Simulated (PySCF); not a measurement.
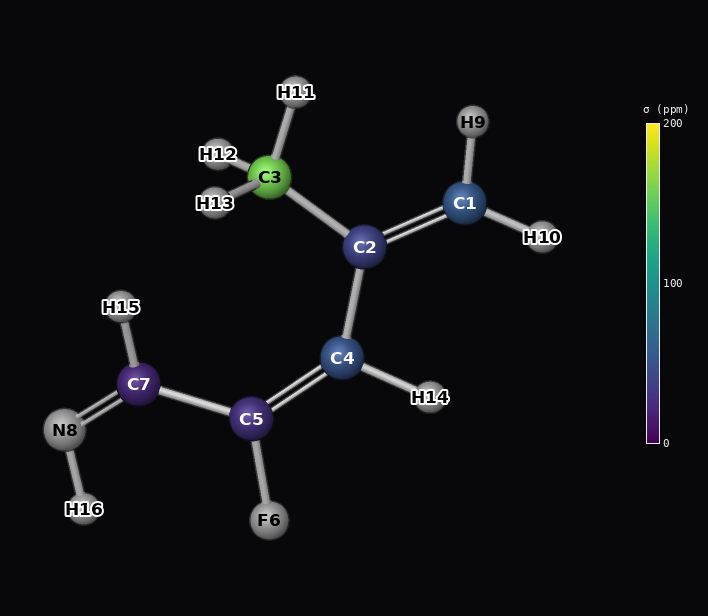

Atoms are coloured by their isotropic NMR shieldings (C only, the others grey). Geometry: a frame of a GFN2-xTB molecular-dynamics simulation, not a minimum. Level of theory: GIAO PBE0/pcSseg-1 NMR shielding, non-relativistic, gas phase (PySCF 2.14.0).

**Which C atom is the most shielded (lowest chemical shift)?**

C3 (158.8 ppm).

**Which C atom is the least shielded (highest chemical shift)?**

C7 (23.2 ppm).

**How wide is the range of C shifts?**

135.6 ppm.

List the isotropic NMR shieldings of the C atoms.

| atom | σ (ppm) |
| --- | --- |
| C1 | 55.8 |
| C2 | 40.7 |
| C3 | 158.8 |
| C4 | 52.5 |
| C5 | 29.2 |
| C7 | 23.2 |

Cost: the PBE0/pcSseg-1 NMR shielding run behind this (16 atoms in its input) took 18 s of wall time on one thread of AMD EPYC 7B13, with a peak memory of 0.81 GiB. The host was shared with other jobs.
